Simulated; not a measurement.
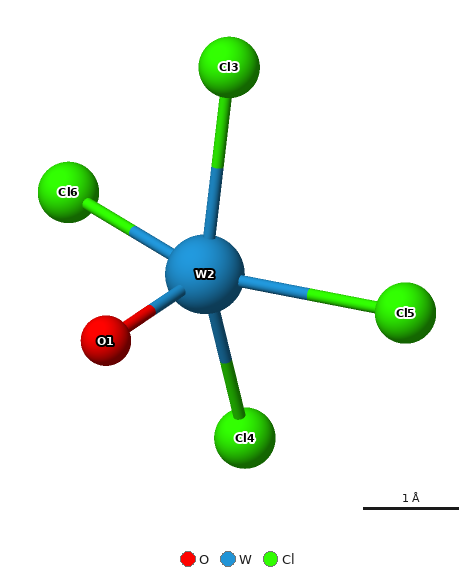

Fig. 1: The input geometry (ball-and-stick view, seen at a tilt; atoms are numbered from 1 in the order of the input). Sticks mark near contacts. Bond lengths as drawn: Cl–W 2.32 Å and O–W 1.69 Å.

**Frequency calculation, with input and output: WCl$_{4}$O**

System: WCl$_{4}$O.
Method: PBE/def2-SVP, RKS, core potentials def2-SVP.

The geometry was optimised with PBE/def2-SVP. Figures and captions count atoms from 1; the log counts them from 0 in places.

Input file
```yaml
basis:
  gaussian: {orbitals: def2-SVP}
crystal:
  periodic: [false, false, false]
  atoms:
    - {symbol: O, position_ang: [-0.010168, -1.767643, 0.188706]}
    - {symbol: W, position_ang: [-0.000478, -0.083145, 0.008880]}
    - {symbol: Cl, position_ang: [1.943236, 0.573057, 1.088283]}
    - {symbol: Cl, position_ang: [-1.937909, 0.352464, -1.187090]}
    - {symbol: Cl, position_ang: [1.145614, 0.250133, -1.978368]}
    - {symbol: Cl, position_ang: [-1.140305, 0.675143, 1.879589]}
hamiltonian: {xc: {name: PBE}}
phonons: {temperatures: {t_min: 298.15, t_max: 298.15, t_step: 1}}
```

Launch command:
```bash
dft run run.yaml --threads 1 --pin off --max-ram 3480MiB --events-out events.jsonl --progress --plain --runs-dir runs
```

What the program printed
```
Functional definition: PBE
  name "PBE"
  parameter kappa = 0.804
  parameter beta = 0.06672455060314922
  exchange = pbe_x(kappa = kappa, mu = beta*pi^2/3)
  correlation = pbe_c(beta = beta)
1230 factors; their error is unknown
mean field evaluation 1: about -53921.5493 eV, gradient 7.3e1 eV
mean field evaluation 2: about -53672.5052 eV, gradient 2.7e2 eV
mean field evaluation 4: about -53929.1892 eV, gradient 3.2e1 eV
mean field evaluation 8: about -53931.8486 eV, gradient 3.8e-1 eV
mean field evaluation 16: about -53931.7666 eV, gradient 2.5e-3 eV
mean field -53931.76656140 eV, -1981.9558648671 hartree, gradient 3.3e-5 eV, S^2 0.000000; 0 other end points of the search recorded, 0 dependent functions left out
the calculation of the forces begins
reference -53931.76662674 eV, -1981.9558672684 hartree; 45, 45 occupied and 73, 73 virtual orbitals, 1230 factors
these checks for a lower state are left out or cut short: stability, starts, cluster_reference, orbital_swaps, neighbouring_geometries, increment
1230 factors; their error is unknown
mean field -53931.76655212 eV, -1981.9558645262 hartree, gradient 2.4e-6 eV, S^2 0.000000; 0 other end points of the search recorded, 0 dependent functions left out
[... from here on the field's lines of each further geometry are left out, up to the last ...]
the calculation of the forces begins
reference -53931.76659340 eV, -1981.9558660432 hartree; 45, 45 occupied and 73, 73 virtual orbitals, 1230 factors
these checks for a lower state are left out or cut short: stability, starts, cluster_reference, orbital_swaps, neighbouring_geometries, increment
1230 factors; their error is unknown
mean field -53931.76652838 eV, -1981.9558636536 hartree, gradient 2.4e-6 eV, S^2 0.000000; 0 other end points of the search recorded, 0 dependent functions left out
the calculation of the forces begins
reference -53931.76659373 eV, -1981.9558660551 hartree; 45, 45 occupied and 73, 73 virtual orbitals, 1230 factors
Total energy: -53931.76662674 eV, -1981.9558672684 hartree
Atom 0 at    -0.010168    -1.767643     0.188706 Å, force     0.000011     0.000231    -0.000005 eV/Å
Atom 1 at    -0.000478    -0.083145     0.008880 Å, force    -0.000017     0.001543    -0.000197 eV/Å
Atom 2 at     1.943236     0.573057     1.088283 Å, force    -0.000126    -0.000466    -0.000033 eV/Å
Atom 3 at    -1.937909     0.352464    -1.187090 Å, force     0.000095    -0.000440     0.000144 eV/Å
Atom 4 at     1.145614     0.250133    -1.978368 Å, force    -0.000042    -0.000414     0.000187 eV/Å
Atom 5 at    -1.140305     0.675143     1.879589 Å, force     0.000078    -0.000454    -0.000097 eV/Å
Dipole moment:     0.000796     0.137812    -0.014707 e Å
Vibrations: 36.96 149.56 152.66 152.67 215.60 246.96 246.98 322.53 376.95 376.96 385.09 1015.55 cm⁻¹, zero-point energy 0.228036 eV
```

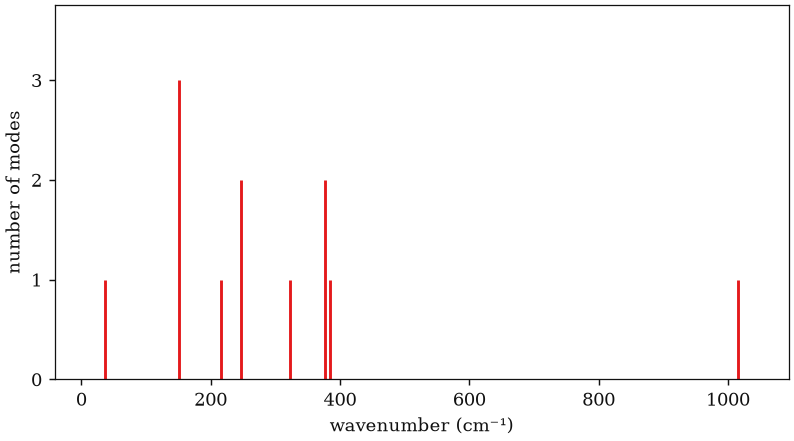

Fig. 2: Harmonic vibrational wavenumbers from the force constants; neighbouring modes closer than 4 cm⁻¹ are counted in one stick. 12 modes from 37 to 1016 cm⁻¹, none imaginary.

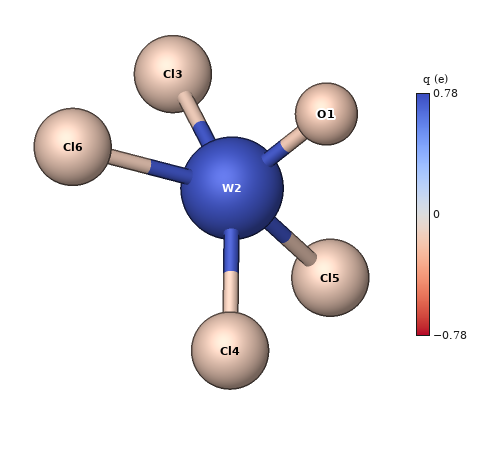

Fig. 3: Mulliken charges, as the colour of each atom (ball-and-stick view, seen at a tilt; atoms are numbered from 1 in the order of the input). By element: O −0.16, W +0.74 and Cl −0.15 e.

Summary

| quantity | value |
| --- | --- |
| outcome | converged |
| total energy | −1981.955867 hartree |
| basis functions | 118 |
| largest force | 0.002 eV/Å |
| zero-point energy | 0.008380 hartree |
| dipole moment | 0.67 D |
| wavenumbers, lowest and highest | 37 and 1016 cm⁻¹ |
| hardware | 1 thread of Intel Xeon @ 2.90GHz (Ice Lake), 32 GiB of memory available, shared host |
| wall time | 1.8 min |
| peak memory | 0.19 GiB |
